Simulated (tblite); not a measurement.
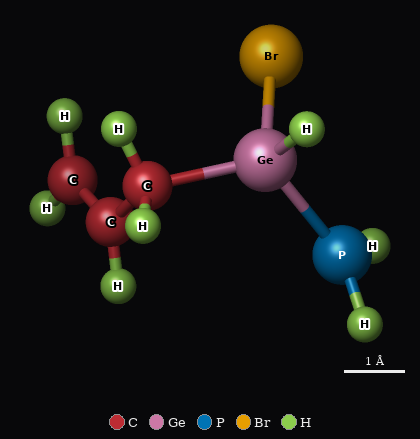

*The input geometry (ball-and-stick view, seen at a tilt). Sticks mark near contacts.*

**Saddle-point search, with input and output: C$_{3}$H$_{8}$BrGeP**

C$_{3}$H$_{8}$BrGeP, computed with GFN2-xTB saddle search (eigenvector following) and harmonic vibrations, gas phase (tblite 0.8.0).

## Input file
```
{"job": {"xc": "GFN2-xTB", "basis": "xTB", "kind": "saddle"}, "charge": 0, "multiplicity": 1}
C     -1.317988     0.214155     1.946286
C     -1.073917     0.741915     0.757809
C     -1.196814    -0.004574    -0.519344
Ge     0.577423    -0.816635    -1.081282
P      2.404422     0.495227    -0.985810
Br     1.059993    -2.486744     0.402214
H     -1.652020    -0.805200     2.057348
H     -1.203666     0.782853     2.852674
H     -0.731463     1.765752     0.673065
H     -1.886404    -0.844440    -0.419201
H     -1.543438     0.639893    -1.326617
H      0.507825    -1.496616    -2.466113
H      2.665983     1.536555    -1.798844
H      3.390064     0.277858    -0.092182
```

The first line tells a small driver script what to run in tblite; the rest is the geometry in Å.

Run on 1 CPU thread, shared host.

Launch command:
```bash
OMP_NUM_THREADS=1 python <driver script> task.json out
```

## Log
```
step      E/eV     max force
  0    -517.00735   0.0251
  1    -517.01171   0.0733
  2    -517.00939   0.0220
  3    -517.01180   0.0318
  4    -517.01330   0.0539
  5    -517.01412   0.0595
  6    -517.01491   0.0349
  7    -517.01530   0.0460
  8    -517.01541   0.0357
  9    -517.01432   0.1690
 10    -517.01548   0.0255
 11    -517.01566   0.0256
 12    -517.01573   0.0197
 13    -517.01578   0.0162
 14    -517.01581   0.0112
 15    -517.01582   0.0280
 16    -517.01585   0.0157
 17    -517.01587   0.0094
 18    -517.01588   0.0402
 19    -517.01590   0.0032
 20    -516.98155   0.8123
 21    -517.01392   0.1722
 22    -517.01486   0.0598
 23    -517.01505   0.0187
 24    -517.01519   0.0135
 25    -517.01529   0.0033
lowest wavenumbers (cm-1): -861.7 28.1 44.7 66.8 96.5 103.1
```

## Trajectory as extended XYZ (Å, eV, eV/Å), 12 frames, from step=0 to step=25
```
14
Properties=species:S:1:pos:R:3:forces:R:3 step=0 energy=-517.00735
C    -1.3180    0.2142    1.9463    0.0050   0.0060  -0.0180
C    -1.0739    0.7419    0.7578    0.0020  -0.0100   0.0130
C    -1.1968   -0.0046   -0.5193   -0.0030   0.0010  -0.0010
Ge    0.5774   -0.8166   -1.0813   -0.0040   0.0100   0.0070
P     2.4044    0.4952   -0.9858   -0.0090  -0.0070  -0.0010
Br    1.0600   -2.4867    0.4022   -0.0020   0.0040   0.0030
H    -1.6520   -0.8052    2.0573   -0.0050  -0.0010  -0.0060
H    -1.2037    0.7829    2.8527    0.0070  -0.0010  -0.0020
H    -0.7315    1.7658    0.6731    0.0170  -0.0050  -0.0010
H    -1.8864   -0.8444   -0.4192   -0.0020   0.0000  -0.0030
H    -1.5434    0.6399   -1.3266    0.0110   0.0020  -0.0030
H     0.5078   -1.4966   -2.4661    0.0060  -0.0080   0.0060
H     2.6660    1.5366   -1.7988   -0.0150  -0.0020   0.0200
H     3.3901    0.2779   -0.0922   -0.0080   0.0100  -0.0140
14
Properties=species:S:1:pos:R:3:forces:R:3 step=2 energy=-517.00939
C    -1.3288    0.2110    1.9447    0.0050   0.0060  -0.0050
C    -1.0630    0.7370    0.7605    0.0020  -0.0090   0.0000
C    -1.1916   -0.0018   -0.5205    0.0010  -0.0010  -0.0010
Ge    0.5787   -0.8229   -1.0769   -0.0030   0.0040   0.0040
P     2.3983    0.4986   -0.9918   -0.0090  -0.0090   0.0020
Br    1.0667   -2.4800    0.4183   -0.0010   0.0010   0.0060
H    -1.6877   -0.8001    2.0488   -0.0100  -0.0150  -0.0020
H    -1.2082    0.7732    2.8542    0.0070   0.0020   0.0010
H    -0.6950    1.7520    0.6822    0.0190   0.0110  -0.0020
H    -1.8899   -0.8348   -0.4266   -0.0060  -0.0030  -0.0030
H    -1.5280    0.6503   -1.3257    0.0050   0.0050  -0.0050
H     0.5111   -1.5161   -2.4551    0.0030  -0.0080   0.0020
H     2.6368    1.5526   -1.7942   -0.0120   0.0100   0.0070
H     3.4007    0.2811   -0.1179   -0.0010   0.0040  -0.0050
14
Properties=species:S:1:pos:R:3:forces:R:3 step=4 energy=-517.01330
C    -1.3451    0.1970    1.9355    0.0000  -0.0030  -0.0110
C    -1.0345    0.7258    0.7633   -0.0010   0.0030   0.0100
C    -1.1797    0.0116   -0.5305   -0.0130   0.0020  -0.0060
Ge    0.5788   -0.8440   -1.0627    0.0020  -0.0020  -0.0010
P     2.3768    0.5081   -1.0043    0.0250   0.0320  -0.0070
Br    1.0783   -2.4538    0.4796   -0.0020   0.0030  -0.0020
H    -1.7619   -0.7950    2.0186    0.0060   0.0250  -0.0040
H    -1.2049    0.7377    2.8554   -0.0010  -0.0060  -0.0060
H    -0.6075    1.7202    0.7050   -0.0060  -0.0250   0.0030
H    -1.9080   -0.7981   -0.4579    0.0130   0.0160  -0.0010
H    -1.4824    0.6885   -1.3297    0.0080  -0.0130   0.0120
H     0.5185   -1.5870   -2.4167    0.0010   0.0010   0.0070
H     2.5457    1.6061   -1.7684   -0.0090  -0.0400   0.0350
H     3.4259    0.2829   -0.1871   -0.0240   0.0080  -0.0290
14
Properties=species:S:1:pos:R:3:forces:R:3 step=6 energy=-517.01491
C    -1.3785    0.1943    1.9334    0.0020   0.0010  -0.0190
C    -1.0210    0.7183    0.7726   -0.0030  -0.0020   0.0180
C    -1.1627    0.0188   -0.5294   -0.0020   0.0000  -0.0010
Ge    0.5881   -0.8562   -1.0481    0.0020   0.0010  -0.0010
P     2.3751    0.5112   -1.0253    0.0250   0.0180   0.0020
Br    1.1015   -2.4431    0.5127    0.0000  -0.0010   0.0000
H    -1.8355   -0.7808    1.9995    0.0060   0.0160  -0.0040
H    -1.2386    0.7225    2.8604   -0.0010  -0.0010  -0.0010
H    -0.5544    1.6953    0.7311   -0.0060  -0.0150   0.0030
H    -1.9060   -0.7779   -0.4738    0.0020   0.0030   0.0000
H    -1.4426    0.7082   -1.3257    0.0020  -0.0030   0.0030
H     0.5209   -1.6280   -2.3854    0.0000   0.0000   0.0010
H     2.4782    1.6509   -1.7367   -0.0020  -0.0260   0.0210
H     3.4756    0.2665   -0.2852   -0.0250   0.0080  -0.0230
14
Properties=species:S:1:pos:R:3:forces:R:3 step=9 energy=-517.01432
C    -1.4341    0.1936    1.9305    0.0010   0.0050   0.0010
C    -1.0062    0.7083    0.7903   -0.0010  -0.0040  -0.0030
C    -1.1330    0.0296   -0.5243   -0.0050  -0.0010  -0.0010
Ge    0.6066   -0.8744   -1.0222    0.0060   0.0050  -0.0070
P     2.3785    0.5124   -1.0599    0.1180   0.0990   0.0050
Br    1.1371   -2.4348    0.5608   -0.0030  -0.0070   0.0040
H    -1.9412   -0.7571    1.9680   -0.0030  -0.0070   0.0010
H    -1.3046    0.7055    2.8680    0.0010   0.0010  -0.0030
H    -0.4910    1.6608    0.7772    0.0040   0.0070  -0.0010
H    -1.8969   -0.7490   -0.4976    0.0040   0.0040   0.0000
H    -1.3777    0.7372   -1.3169    0.0010  -0.0050   0.0050
H     0.5245   -1.6857   -2.3358   -0.0010   0.0020   0.0030
H     2.3759    1.7175   -1.6756    0.0170  -0.1420   0.0770
H     3.5622    0.2361   -0.4624   -0.1410   0.0460  -0.0810
14
Properties=species:S:1:pos:R:3:forces:R:3 step=11 energy=-517.01566
C    -1.4059    0.2028    1.9305    0.0000   0.0000   0.0010
C    -1.0097    0.7139    0.7772    0.0000   0.0000  -0.0020
C    -1.1465    0.0183   -0.5274    0.0000   0.0000   0.0000
Ge    0.5983   -0.8709   -1.0354    0.0010   0.0010   0.0000
P     2.3729    0.5126   -1.0351    0.0120   0.0170  -0.0030
Br    1.1184   -2.4546    0.5276    0.0000  -0.0010   0.0010
H    -1.8930   -0.7575    1.9876   -0.0010  -0.0010   0.0000
H    -1.2691    0.7277    2.8598    0.0000   0.0000  -0.0010
H    -0.5138    1.6763    0.7446    0.0010   0.0010   0.0000
H    -1.8995   -0.7697   -0.4809    0.0000   0.0000   0.0000
H    -1.4111    0.7128   -1.3247    0.0000   0.0000   0.0000
H     0.5267   -1.6573   -2.3641    0.0000   0.0000   0.0000
H     2.4041    1.7034   -1.6643    0.0010  -0.0220   0.0130
H     3.5281    0.2422   -0.3955   -0.0130   0.0050  -0.0100
14
Properties=species:S:1:pos:R:3:forces:R:3 step=13 energy=-517.01578
C    -1.4035    0.2113    1.9278    0.0000   0.0000   0.0000
C    -1.0074    0.7163    0.7717    0.0000   0.0000   0.0000
C    -1.1446    0.0140   -0.5293    0.0000   0.0000   0.0000
Ge    0.5994   -0.8776   -1.0333    0.0000   0.0010   0.0000
P     2.3688    0.5123   -1.0266    0.0100   0.0100  -0.0020
Br    1.1145   -2.4708    0.5226    0.0000   0.0000   0.0010
H    -1.8906   -0.7488    1.9899    0.0000   0.0000   0.0000
H    -1.2665    0.7410    2.8542    0.0000   0.0000   0.0000
H    -0.5115    1.6785    0.7340    0.0000   0.0000   0.0000
H    -1.8977   -0.7736   -0.4785    0.0000   0.0000   0.0000
H    -1.4093    0.7043   -1.3301    0.0000   0.0000   0.0000
H     0.5313   -1.6617   -2.3636    0.0000   0.0000   0.0000
H     2.3738    1.7269   -1.6087    0.0010  -0.0140   0.0080
H     3.5433    0.2280   -0.4302   -0.0100   0.0040  -0.0060
14
Properties=species:S:1:pos:R:3:forces:R:3 step=15 energy=-517.01582
C    -1.4051    0.2171    1.9250    0.0000   0.0000   0.0000
C    -1.0046    0.7177    0.7686    0.0000   0.0000   0.0000
C    -1.1405    0.0122   -0.5309    0.0000  -0.0010   0.0000
Ge    0.6017   -0.8848   -1.0289    0.0010   0.0010  -0.0010
P     2.3655    0.5120   -1.0226    0.0210   0.0160   0.0000
Br    1.1112   -2.4827    0.5249    0.0000  -0.0010   0.0020
H    -1.8950   -0.7414    1.9885    0.0000  -0.0010   0.0000
H    -1.2691    0.7491    2.8503    0.0000   0.0010   0.0010
H    -0.5059    1.6784    0.7294    0.0000   0.0010   0.0000
H    -1.8958   -0.7732   -0.4797   -0.0010  -0.0010   0.0000
H    -1.4016    0.7011   -1.3341    0.0000   0.0000  -0.0010
H     0.5362   -1.6709   -2.3581    0.0000   0.0000   0.0000
H     2.3410    1.7487   -1.5567    0.0030  -0.0240   0.0120
H     3.5618    0.2167   -0.4757   -0.0240   0.0080  -0.0120
14
Properties=species:S:1:pos:R:3:forces:R:3 step=18 energy=-517.01588
C    -1.4068    0.2228    1.9213    0.0000   0.0000   0.0010
C    -1.0007    0.7193    0.7652    0.0000   0.0000  -0.0020
C    -1.1348    0.0113   -0.5332    0.0000   0.0000   0.0000
Ge    0.6045   -0.8939   -1.0225    0.0010   0.0010  -0.0010
P     2.3611    0.5118   -1.0189    0.0210   0.0270  -0.0030
Br    1.1038   -2.4961    0.5320    0.0000  -0.0010   0.0010
H    -1.9002   -0.7339    1.9853   -0.0010  -0.0010   0.0000
H    -1.2722    0.7564    2.8459    0.0000   0.0000   0.0000
H    -0.4986    1.6783    0.7255    0.0010   0.0010   0.0000
H    -1.8937   -0.7707   -0.4830   -0.0010   0.0000   0.0000
H    -1.3899    0.6993   -1.3392    0.0000   0.0000   0.0000
H     0.5435   -1.6840   -2.3494    0.0000   0.0000   0.0000
H     2.3016    1.7721   -1.4932    0.0050  -0.0370   0.0150
H     3.5824    0.2074   -0.5358   -0.0250   0.0100  -0.0120
14
Properties=species:S:1:pos:R:3:forces:R:3 step=20 energy=-516.98155
C    -1.4134    0.1955    1.9362    0.0010   0.0010  -0.0030
C    -1.0198    0.7005    0.7793   -0.0030  -0.0070  -0.0010
C    -1.1577   -0.0024   -0.5210   -0.0040  -0.0030   0.0020
Ge    0.5919   -0.8850   -1.0325    0.0310   0.0350  -0.0310
P     2.3894    0.4706   -1.0099    0.5390   0.4550  -0.0260
Br    1.1147   -2.4664    0.5284   -0.0090  -0.0210   0.0260
H    -1.8997   -0.7650    1.9997    0.0010   0.0020   0.0000
H    -1.2756    0.7257    2.8623    0.0000  -0.0010   0.0000
H    -0.5248    1.6633    0.7404    0.0000  -0.0010   0.0000
H    -1.9066   -0.7938   -0.4681   -0.0010   0.0030   0.0020
H    -1.4287    0.6872   -1.3207    0.0040  -0.0050   0.0040
H     0.5146   -1.6613   -2.3676   -0.0040   0.0000   0.0040
H     2.5040    1.6177   -1.7796   -0.0030  -0.6560   0.4790
H     3.4876    0.2073   -0.2106   -0.5500   0.1970  -0.4570
14
Properties=species:S:1:pos:R:3:forces:R:3 step=22 energy=-517.01486
C    -1.4070    0.1853    1.9324   -0.0010   0.0010   0.0000
C    -1.0172    0.7006    0.7787   -0.0010   0.0000   0.0000
C    -1.1549    0.0064   -0.5266   -0.0020   0.0000   0.0000
Ge    0.5907   -0.8893   -1.0260    0.0000  -0.0010   0.0010
P     2.3835    0.4706   -1.0145    0.0470   0.0370  -0.0020
Br    1.0822   -2.4569    0.5613    0.0030   0.0010  -0.0030
H    -1.8902   -0.7771    1.9893   -0.0010   0.0010   0.0000
H    -1.2689    0.7087    2.8624   -0.0010   0.0000  -0.0010
H    -0.5250    1.6649    0.7464   -0.0010   0.0000  -0.0010
H    -1.9100   -0.7796   -0.4812    0.0000   0.0010   0.0000
H    -1.4157    0.7019   -1.3240    0.0000  -0.0010   0.0010
H     0.5293   -1.6776   -2.3535   -0.0030  -0.0010   0.0010
H     2.5001    1.5970   -1.7458   -0.0130  -0.0370   0.0250
H     3.4788    0.2392   -0.2625   -0.0290   0.0000  -0.0200
14
Properties=species:S:1:pos:R:3:forces:R:3 step=25 energy=-517.01529
C    -1.4316    0.1965    1.9340    0.0000  -0.0010   0.0000
C    -1.0094    0.6954    0.7847    0.0000   0.0010  -0.0010
C    -1.1445    0.0002   -0.5202    0.0000   0.0000  -0.0010
Ge    0.5996   -0.8952   -1.0229    0.0010   0.0010   0.0000
P     2.3868    0.4727   -1.0212   -0.0010  -0.0030   0.0000
Br    1.1074   -2.4706    0.5515    0.0000   0.0010   0.0020
H    -1.9408   -0.7526    1.9874    0.0010   0.0000   0.0000
H    -1.2954    0.7210    2.8636    0.0000   0.0000   0.0000
H    -0.4923    1.6469    0.7560   -0.0010   0.0000   0.0000
H    -1.9017   -0.7837   -0.4763    0.0000   0.0000  -0.0010
H    -1.4027    0.6965   -1.3181    0.0000   0.0000   0.0000
H     0.5286   -1.6818   -2.3510    0.0000   0.0000   0.0010
H     2.4663    1.6209   -1.7194   -0.0010   0.0010   0.0030
H     3.5054    0.2277   -0.3117   -0.0010  -0.0010  -0.0030
```

## Results in brief

```tsv
quantity	value
outcome	converged
total energy	−517.0153 eV
point group	C1
wall time	11 s
peak memory	0.2 GiB
```

Hardware: one thread of Intel Xeon Platinum 8259CL. The machine was shared with other jobs.
